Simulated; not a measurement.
# NaY: one candidate of a structure search

The task: take a trial cell of NaY to zero force and stress.

Program: an electronic-structure code. Level of theory: DFT PBE, scalar-relativistic, plane waves, PAW. These are calculated values, not measurements.

### 1 The structure to begin with

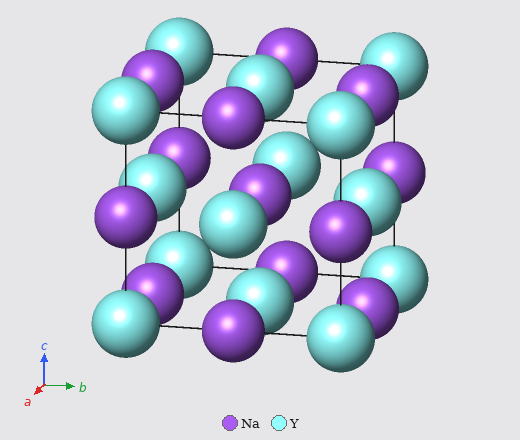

The starting structure, seen slightly off an axis (sodium purple, yttrium teal). Atoms on the faces are drawn again on the opposite ones. The cell drawn here is the conventional one.

Coordinates:

```xyz
2
Lattice="0.0000 2.9769 2.9769 2.9769 0.0000 2.9769 2.9769 2.9769 0.0000" Properties=species:S:1:pos:R:3 pbc="T T T"
Na    2.9769    2.9769    2.9769
Y     0.0000    0.0000    0.0000
```

Recipe of the guess: random cell by space group and Wyckoff sites (Fm-3m, No. 225). Its size is a rough estimate.

### 2 Probe: one point on a coarse mesh

input.yaml

```yaml
crystal:
  lattice:
    - [0.0, 2.97686395, 2.97686395]
    - [2.97686395, 0.0, 2.97686395]
    - [2.97686395, 2.97686395, 0.0]
  atoms:
    - { symbol: Na, position: [0.5, 0.5, 0.5] }
    - { symbol: "Y", position: [0.0, 0.0, 0.0] }
basis:
  ecutwfc: 420
kpoints:
  mp_grid: { grid: [6, 6, 6] }
hamiltonian:
  xc: pbe
scf:
  occupations: { method: gaussian, width: 0.1 }
  lower_state_search: "off"
output:
  forces: true
  stress: true
  eigenvalues: true
```

Command:

```sh
$ dft run input.yaml --threads 1 --pin off --max-ram 2048MiB --backend cpu --events-out ev --progress --plain --runs-dir out
```

The program printed, cut to the lines that bear on the results:

```text
[...]
SCF converged after 7 iterations
Free energy (F): -5333.328895 eV
[...]
E sigma→0 (E₀):  -5333.322015 eV
Entropy (-TS):   -0.013759 eV (-6.880 meV/atom)
Fermi energy:    7.698538 eV
[...]
--- Forces (eV/Å), atoms counted from 1 ---
  atom   1  Na     0.00000000    -0.00000000     0.00000000
  atom   2  Y     -0.00000000     0.00000000     0.00000000
[...]
--- Stress (GPa, compression-positive) ---
        7.501917      -0.000000      -0.000000
        0.000000       7.501917      -0.000000
        0.000000       0.000000       7.501917
  P = ⅓ Tr σ = 7.5019 GPa (75.019 kbar)
--- Band table (eV; the first three rows and the last of 16) ---
  k-point 0: bands = ["-44.7649", "-35.5571", "-16.7374", "-16.7374", "-16.7374", "-15.4676", "-15.4676", "-15.4676", "3.2460", "8.6775", "8.6775", "8.6775", "9.5931", "9.5931"]
[...]
```

Wall time 0.79 s (1 thread of Arm Neoverse V2, shared host); peak memory 0.28 GiB.

Read-out: pressure 7.5 GPa, largest force 0.00 eV/Å, gap on this mesh none (metal). A guess like this is first relaxed loosely on the coarse mesh.

### 3 Coarse relaxation

Changes to input.yaml since step 2:

```diff
@@ -21 +21,6 @@
   eigenvalues: true
+relax:
+  adjacent_minimum: "off"
+  f_tol: 0.04
+  max_steps: 70
+  cell: { stress_tol: 0.4 }
```

Command:

```sh
$ dft run input.yaml --threads 1 --pin off --max-ram 2048MiB --backend cpu --events-out ev --progress --plain --runs-dir out
```

The program printed:

```text
Warning: RAYON_NUM_THREADS=1 ignored (pool sized by the plan → 1); use --threads N
Engine: dft, aarch64-unknown-linux-gnu
Pseudopotentials: kind: paw
Pseudopotential: Na, paw, valence charge 9, recommended cutoff 420 eV (normal), Na.paw
Pseudopotential: Y, paw, valence charge 11, recommended cutoff 420 eV (normal), Y.paw
Functional definition: PBE
  parameter kappa = 0.804
  parameter beta = 0.06672455060314922
  exchange = pbe_x(kappa = kappa, mu = beta*pi^2/3)
  correlation = pbe_c(beta = beta)
Crystal: 2 atoms, lattice volume = 52.760 Å³
Basis set: ecut = 420 eV, 965 PW (Γ), exchange–correlation on 60×60×60 points (8 copies of the dense FFT grid, shifted against one another)
Bands: 14, of which v1, the nominal top of the filled ones, is band 10 counted from 1 (9 counted from 0)
Symmetry: 48 space group operations
Space group: Fm-3m (ITA 225), of the structure as read, at distance tolerance 3.8e-5 Å
k-points: 16 of 216
Non-local potential: Na, projectors of the file, l = 0: 3, l = 1: 2, l = 2: 1
Non-local potential: Y, projectors of the file, l = 0: 3, l = 1: 2, l = 2: 2, l = 3: 1
PAW form: soft (Blöchl's): semilocal exchange-correlation on the pseudo side does not see the compensation charge
PAW one-centre angular grid: Na, 110 points (default); XC on 64 Gauss nodes
PAW one-centre angular grid: Y, 590 points (default); XC on 64 Gauss nodes
Initial density: superposition of atomic densities (neutral atoms: chi_scale 0, normalization atom), corrected by the library's trained network
Initial wavefunctions: pseudopotential atomic-orbital guess
Functional: x = pbe(κ = 0.804, μ = 0.2195149727645171), c = pbe(β = 0.06672455060314922)
SCF iter   1: F=—  HF=-5333.328492 eV  |F-HF|=—  |Δ(HF+E_count)|=         —  Δρ=3.17e-3  dr2=3.23e-3  ethr=1.77e-3  ⟨swp⟩=5.2  Hψ=1028  notcnv=0
preconditioner: auto → Kerker (q_TF=auto, 2.321 Å⁻¹)  [metal: Δε(μ)=0.080 eV  Ē_g=3.087 eV  σ=0.100 eV  W_gap=0.42  n_scr=14 (ndim 8)  ℏωp=10.2 eV  f_vac=0.000  D(μ)=2.86/eV (n_scr^D=26)]
SCF iter   2: F=—  HF=-5333.328713 eV  |F-HF|=—  |Δ(HF+E_count)|=   2.20e-4  Δρ=1.98e-3  dr2=1.41e-3  ethr=1.62e-5  ⟨swp⟩=2.7  Hψ=486  notcnv=0
SCF iter   3: F=—  HF=-5333.328958 eV  |F-HF|=—  |Δ(HF+E_count)|=   2.45e-4  Δρ=5.22e-4  dr2=1.32e-4  ethr=7.04e-6  ⟨swp⟩=2.1  Hψ=368  notcnv=0
SCF iter   4: F=—  HF=-5333.328903 eV  |F-HF|=—  |Δ(HF+E_count)|=   5.52e-5  Δρ=2.43e-4  dr2=3.76e-5  ethr=6.62e-7  ⟨swp⟩=2.0  Hψ=333  notcnv=0
SCF iter   5: F=—  HF=-5333.328898 eV  |F-HF|=—  |Δ(HF+E_count)|=   5.31e-6  Δρ=1.29e-4  dr2=5.10e-6  ethr=1.88e-7  ⟨swp⟩=2.0  Hψ=366  notcnv=0
SCF iter   6: F=—  HF=-5333.328895 eV  |F-HF|=—  |Δ(HF+E_count)|=   2.65e-6  Δρ=3.91e-5  dr2=4.51e-7  ethr=2.55e-8  ⟨swp⟩=2.0  Hψ=344  notcnv=0
SCF iter   7: F=-5333.328895 eV  HF=-5333.328895 eV  |F-HF|=2.53e-8  |Δ(HF+E_count)|=   2.28e-7  Δρ=9.39e-6  dr2=2.80e-8  ethr=5.00e-10  ⟨swp⟩=4.9  Hψ=886  notcnv=0
SCF 1 converged in 7 iterations: F = -5333.328895 eV  dr2 = 2.80e-8
relax step   1: F+E_penalty+E_count = -5333.32889484 eV  Δ(F+E_penalty+E_count) = +0.000e0 eV  max|allowed force component| = 2.340e-29 eV/Å  Δτ_max = 0.0000 Å  P = +7.502 GPa  Ω = 52.760 Å³  (7 SCF iters, dr2 threshold 1.00e-7 eV, accepted)
Crystal: 2 atoms, lattice volume = 60.859 Å³
Basis set: ecut = 420 eV, 1243 PW (Γ), exchange–correlation on 60×60×60 points (8 copies of the dense FFT grid, shifted against one another)
Initial density: handed on by an earlier stage of this run
Initial wavefunctions: those handed on with the density
iter 1 solved again at ethr=6.59e-5 eV; its pass at ethr=3.10e-3 eV (dr2=1.32e-2 eV) is discarded
SCF iter   1: F=—  HF=-5333.564719 eV  |F-HF|=—  |Δ(HF+E_count)|=         —  Δρ=3.27e-3  dr2=1.33e-2  ethr=6.59e-5  ⟨swp⟩=1.0  Hψ=1348  notcnv=0
preconditioner: auto → Kerker (q_TF=auto, 2.266 Å⁻¹)  [metal: Δε(μ)=0.018 eV  Ē_g=2.811 eV  σ=0.100 eV  W_gap=0.10  n_scr=14 (ndim 8)  ℏωp=9.5 eV  f_vac=0.000  D(μ)=3.87/eV (n_scr^D=50)]
SCF iter   2: F=—  HF=-5333.562336 eV  |F-HF|=—  |Δ(HF+E_count)|=   2.38e-3  Δρ=2.28e-3  dr2=7.14e-3  ethr=6.59e-5  ⟨swp⟩=1.0  Hψ=224  notcnv=0
SCF iter   3: F=—  HF=-5333.559824 eV  |F-HF|=—  |Δ(HF+E_count)|=   2.51e-3  Δρ=6.82e-4  dr2=6.85e-4  ethr=3.57e-5  ⟨swp⟩=2.0  Hψ=245  notcnv=0
SCF iter   4: F=—  HF=-5333.559532 eV  |F-HF|=—  |Δ(HF+E_count)|=   2.92e-4  Δρ=2.35e-4  dr2=1.96e-5  ethr=3.43e-6  ⟨swp⟩=2.0  Hψ=350  notcnv=0
SCF iter   5: F=—  HF=-5333.559548 eV  |F-HF|=—  |Δ(HF+E_count)|=   1.67e-5  Δρ=2.72e-5  dr2=2.96e-7  ethr=9.80e-8  ⟨swp⟩=2.6  Hψ=365  notcnv=0
SCF iter   6: F=-5333.559548 eV  HF=-5333.559548 eV  |F-HF|=9.52e-9  |Δ(HF+E_count)|=   2.06e-7  Δρ=5.90e-6  dr2=1.20e-8  ethr=1.00e-9  ⟨swp⟩=5.1  Hψ=904  notcnv=0
SCF 2 converged in 6 iterations: F = -5333.559548 eV  dr2 = 1.20e-8
relax step   2: F+E_penalty+E_count = -5333.55954847 eV  Δ(F+E_penalty+E_count) = -2.307e-1 eV  max|allowed force component| = 9.328e-29 eV/Å  Δτ_max = 0.0000 Å  P = +2.178 GPa  Ω = 60.859 Å³  energy of the carried Pulay correction = -2.364e-4 eV  (6 SCF iters, dr2 threshold 2.00e-7 eV, accepted)
Crystal: 2 atoms, lattice volume = 64.927 Å³
iter 1 solved again at ethr=8.57e-6 eV; its pass at ethr=3.10e-3 eV (dr2=1.71e-3 eV) is discarded
SCF iter   1: F=—  HF=-5333.592603 eV  |F-HF|=—  |Δ(HF+E_count)|=         —  Δρ=1.16e-3  dr2=1.73e-3  ethr=8.57e-6  ⟨swp⟩=1.0  Hψ=1325  notcnv=0
preconditioner: auto → Kerker (q_TF=auto, 2.242 Å⁻¹)  [metal: Δε(μ)=0.067 eV  Ē_g=2.662 eV  σ=0.100 eV  W_gap=0.36  n_scr=14 (ndim 8)  ℏωp=9.2 eV  f_vac=0.000  D(μ)=3.97/eV (n_scr^D=50)]
SCF iter   2: F=—  HF=-5333.592352 eV  |F-HF|=—  |Δ(HF+E_count)|=   2.51e-4  Δρ=8.19e-4  dr2=9.49e-4  ethr=8.57e-6  ⟨swp⟩=1.0  Hψ=224  notcnv=0
SCF iter   3: F=—  HF=-5333.592059 eV  |F-HF|=—  |Δ(HF+E_count)|=   2.93e-4  Δρ=2.48e-4  dr2=1.01e-4  ethr=4.74e-6  ⟨swp⟩=2.0  Hψ=242  notcnv=0
SCF iter   4: F=—  HF=-5333.592026 eV  |F-HF|=—  |Δ(HF+E_count)|=   3.28e-5  Δρ=8.69e-5  dr2=2.91e-6  ethr=5.04e-7  ⟨swp⟩=2.2  Hψ=313  notcnv=0
SCF iter   5: F=-5333.592028 eV  HF=-5333.592028 eV  |F-HF|=3.84e-8  |Δ(HF+E_count)|=   1.46e-6  Δρ=1.02e-5  dr2=4.56e-8  ethr=1.00e-9  ⟨swp⟩=2.9  Hψ=963  notcnv=0
SCF 3 converged in 5 iterations: F = -5333.592028 eV  dr2 = 4.56e-8
relax step   3: F+E_penalty+E_count = -5333.59202771 eV  Δ(F+E_penalty+E_count) = -3.248e-2 eV  max|allowed force component| = 2.258e-29 eV/Å  Δτ_max = 0.0000 Å  P = +0.466 GPa  Ω = 64.927 Å³  energy of the carried Pulay correction = -3.429e-4 eV  (5 SCF iters, dr2 threshold 2.00e-7 eV, accepted)
Crystal: 2 atoms, lattice volume = 66.130 Å³
Basis set: ecut = 420 eV, 1291 PW (Γ), exchange–correlation on 60×60×60 points (8 copies of the dense FFT grid, shifted against one another)
iter 1 solved again at ethr=5.60e-7 eV; its pass at ethr=3.10e-3 eV (dr2=1.12e-4 eV) is discarded
SCF iter   1: F=—  HF=-5333.593913 eV  |F-HF|=—  |Δ(HF+E_count)|=         —  Δρ=2.94e-4  dr2=1.12e-4  ethr=5.60e-7  ⟨swp⟩=2.0  Hψ=1323  notcnv=0
preconditioner: auto → Kerker (q_TF=auto, 2.235 Å⁻¹)  [metal: Δε(μ)=0.072 eV  Ē_g=2.619 eV  σ=0.100 eV  W_gap=0.38  n_scr=14 (ndim 8)  ℏωp=9.1 eV  f_vac=0.000  D(μ)=3.99/eV (n_scr^D=50)]
SCF iter   2: F=—  HF=-5333.593902 eV  |F-HF|=—  |Δ(HF+E_count)|=   1.13e-5  Δρ=2.09e-4  dr2=6.21e-5  ethr=5.59e-7  ⟨swp⟩=1.0  Hψ=224  notcnv=0
SCF iter   3: F=—  HF=-5333.593884 eV  |F-HF|=—  |Δ(HF+E_count)|=   1.82e-5  Δρ=6.39e-5  dr2=6.88e-6  ethr=3.10e-7  ⟨swp⟩=2.0  Hψ=240  notcnv=0
SCF iter   4: F=-5333.593881 eV  HF=-5333.593881 eV  |F-HF|=7.83e-8  |Δ(HF+E_count)|=   2.73e-6  Δρ=2.09e-5  dr2=1.56e-7  ethr=1.00e-9  ⟨swp⟩=2.9  Hψ=838  notcnv=0
SCF 4 converged in 4 iterations: F = -5333.593881 eV  dr2 = 1.56e-7
relax step   4: F+E_penalty+E_count = -5333.59388088 eV  Δ(F+E_penalty+E_count) = -1.853e-3 eV  max|allowed force component| = 1.107e-28 eV/Å  Δτ_max = 0.0000 Å  P = +0.041 GPa  Ω = 66.130 Å³  energy of the carried Pulay correction = -3.730e-4 eV  (4 SCF iters, dr2 threshold 2.00e-7 eV, accepted)
Basis set: ecut = 420 eV, 1291 PW (Γ), exchange–correlation on 64×64×64 points (8 copies of the dense FFT grid, shifted against one another)
Initial wavefunctions: pseudopotential atomic-orbital guess (no wavefunctions were taken with the density)
iter 1 solved again at ethr=1.44e-7 eV; its pass at ethr=3.10e-3 eV (dr2=2.87e-5 eV) is discarded
SCF iter   1: F=—  HF=-5333.594196 eV  |F-HF|=—  |Δ(HF+E_count)|=         —  Δρ=5.00e-4  dr2=5.86e-6  ethr=1.44e-7  ⟨swp⟩=3.0  Hψ=1671  notcnv=0
preconditioner: auto → Kerker (q_TF=auto, 2.235 Å⁻¹)  [metal: Δε(μ)=0.071 eV  Ē_g=2.618 eV  σ=0.100 eV  W_gap=0.38  n_scr=14 (ndim 8)  ℏωp=9.1 eV  f_vac=0.000  D(μ)=3.99/eV (n_scr^D=50)]
SCF iter   2: F=—  HF=-5333.594884 eV  |F-HF|=—  |Δ(HF+E_count)|=   6.88e-4  Δρ=2.50e-4  dr2=1.19e-6  ethr=2.93e-8  ⟨swp⟩=2.0  Hψ=383  notcnv=0
SCF iter   3: F=—  HF=-5333.595111 eV  |F-HF|=—  |Δ(HF+E_count)|=   2.27e-4  Δρ=4.47e-5  dr2=7.65e-8  ethr=5.97e-9  ⟨swp⟩=2.0  Hψ=386  notcnv=0
SCF iter   4: F=—  HF=-5333.595118 eV  |F-HF|=—  |Δ(HF+E_count)|=   7.14e-6  Δρ=4.10e-6  dr2=1.22e-8  ethr=3.83e-10  ⟨swp⟩=2.0  Hψ=386  notcnv=0
SCF iter   5: F=-5333.595118 eV  HF=-5333.595118 eV  |F-HF|=4.17e-10  |Δ(HF+E_count)|=   9.50e-9  Δρ=8.10e-7  dr2=1.04e-9  ethr=6.40e-12  ⟨swp⟩=3.0  Hψ=761  notcnv=0
SCF 5 converged in 5 iterations: F = -5333.595118 eV  dr2 = 1.04e-9
relax step   5: F+E_penalty+E_count = -5333.59511787 eV  Δ(F+E_penalty+E_count) = -1.237e-3 eV  max|allowed force component| = 1.215e-28 eV/Å  Δτ_max = 0.0000 Å  P = +0.091 GPa  Ω = 66.130 Å³  stress off target by 9.06e-2 GPa  SCF on the basis re-selected at this cell (its energy is not comparable with the rows above)  (5 SCF iters)
basis re-selected at this cell: Δ(F+E_penalty+E_count) = -1.237e-3 eV, ΔP = +0.049 GPa vs the last step (what re-selecting the basis moved, of the pressure what is left beyond the Pulay correction that the steps carried, after the strain that the cell walked since its last selection, with what the two solves' SCF thresholds leave and, on support functions, any second-order correction that the steps lacked; it is no measure of the basis error at this ecutwfc). The dense FFT grid was sized anew with the basis: this SCF ran on 32×32×32 points, the steps before it on 30×30×30, so part of this shift can come from that change (see relax.cell in the input reference). This SCF's stress stands 9.06e-2 GPa from its target on what of the cell is left free (relax.cell.stress_tol is 4.00e-1 GPa) and its largest allowed force component is 1.21e-28 eV/Å (relax.f_tol is 4.00e-2 eV/Å): within both
SCF converged after 5 iterations
Free energy (F): -5333.595118 eV
Harris-Foulkes:  -5333.595118 eV  (|F-HF|=4.17e-10)
Internal energy: -5333.575153 eV  (E = F + TS)
E sigma→0 (E₀):  -5333.585135 eV
Entropy (-TS):   -0.019965 eV (-9.982 meV/atom)
Fermi energy:    5.685190 eV
--- Per-component energies (eV) ---
  E_band       = -370.948952
  E_kinetic    = 422.313453
  E_local      = -2064.428505  (includes V_loc(G=0)·N_el)
  E_nonlocal   = 165.386187
  E_hartree    = 722.382695
  E_xc         = -210.151976
  E_vxc        = -246.258150  (∫ρ·V_xc dr)
  E_paw        = -3088.321015  (= ΣΔE_a)
  E_vpaw       = -92.726560  (= ΣTr[D̂ρ^β])
  E_aug_tail   = -0.000019  (compensation charges beyond the density's cutoff)
  E_ewald      = -1280.755975
  E_smearing   = -0.019965  (= −TS)
  E_closure    = -0.000000  (closes the sum)
  Σ components = -5333.595118   (vs F -5333.595118, Δ=0.00e0)
--- Forces (eV/Å), atoms counted from 1 ---
  atom   1  Na     0.00000000     0.00000000    -0.00000000
  atom   2  Y     -0.00000000     0.00000000    -0.00000000
  max |Σ_I F_I| component: 2.28e-28 eV/Å
--- Stress (GPa, compression-positive) ---
        0.090633       0.000000       0.000000
        0.000000       0.090633       0.000000
        0.000000       0.000000       0.090633
  P = ⅓ Tr σ = 0.0906 GPa (0.906 kbar)
--- Band table (eV; the first three rows and the last of 16) ---
  k-point 0: bands = ["-46.5587", "-38.1821", "-18.5191", "-18.5191", "-18.5191", "-18.0729", "-18.0729", "-18.0729", "1.6205", "6.5471", "6.5471", "6.5471", "7.1937", "7.1937"]
  k-point 1: bands = ["-46.5586", "-38.1816", "-18.5154", "-18.5143", "-18.5143", "-18.0889", "-18.0800", "-18.0800", "1.9806", "6.2300", "6.6510", "6.6510", "7.1701", "7.1701"]
  k-point 2: bands = ["-46.5586", "-38.1807", "-18.5072", "-18.5043", "-18.5043", "-18.1217", "-18.0948", "-18.0948", "2.9584", "5.5691", "6.5248", "6.5248", "7.6428", "7.6428"]
  k-point 15: bands = ["-46.5585", "-38.1794", "-18.5519", "-18.5408", "-18.5095", "-18.1024", "-18.0775", "-18.0756", "4.8701", "5.3427", "5.5085", "6.6827", "8.0849", "8.3399"]
--- Relaxed structure (4 steps of the walk, 4 accepted, 1 SCFs on fresh bases) ---
  F+E_penalty+E_count = -5333.59511787 eV   max|allowed force component| = 1.215e-28 eV/Å   (the final SCF, on the basis selected at the relaxed cell)
  cell:  # Å, volume = 66.1304 Å³
    - [1.1432740998809478e-33, 3.209645064639723, 3.209645064639723]
    - [3.209645064639723, 5.47752493536276e-34, 3.209645064639723]
    - [3.209645064639723, 3.209645064639723, -2.706916392475782e-34]
  atoms:
    - { symbol: Na, position: [0.49999999999999994, 0.49999999999999994, 0.49999999999999994] }
    - { symbol: Y, position: [5.3913838434502234e-36, -1.3478459608219184e-35, -1.4826305568960075e-35] }
```

Run time: 3.8 s. Hardware: 1 thread of Arm Neoverse V2, shared host; peak memory 0.31 GiB.

Step by step:

```csv
step,E - E(step 1) (eV/cell),largest force component (eV/Å),pressure (GPa),volume (Å³)
1,0.0000,0.0000,7.50,52.76
2,-0.2307,0.0000,2.18,60.86
3,-0.2631,0.0000,0.47,64.93
4,-0.2650,0.0000,0.04,66.13
5,-0.2662,0.0000,0.09,66.13
```

Step 1 is the start. Step 5 repeats the geometry before it on a plane-wave basis chosen anew for that cell, so its energy need not be comparable with the rows above.

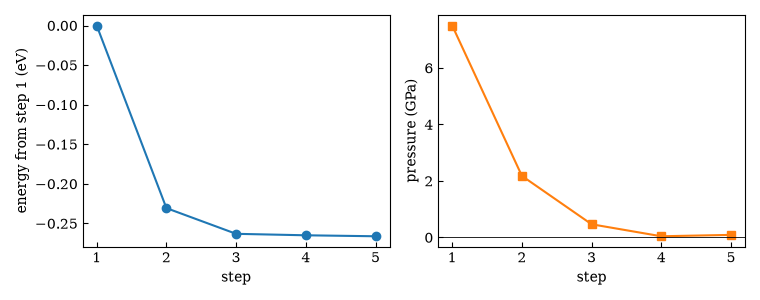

Energy and pressure along the relaxation.

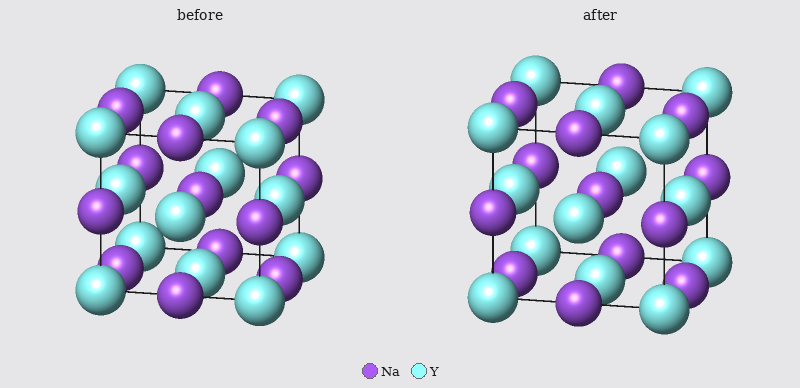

Before and after, at one scale.

Lengths and angles in the start's conventional setting:

|  | before | after | change |
| --- | --- | --- | --- |
| a (Å) | 5.954 | 6.419 | +7.8 % |
| b (Å) | 5.954 | 6.419 | +7.8 % |
| c (Å) | 5.954 | 6.419 | +7.8 % |
| volume (Å³/atom) | 26.38 | 33.07 | +25.3 % |
| shortest distance (Å) | 2.977 | 3.210 | +7.8 % |
| space group (0.01 Å) | Fm-3m | Fm-3m | same |

Forces and stress were held to the start's 48 operations: a distortion of lower symmetry was not tested.

(Part 1 of 2 ends here.)
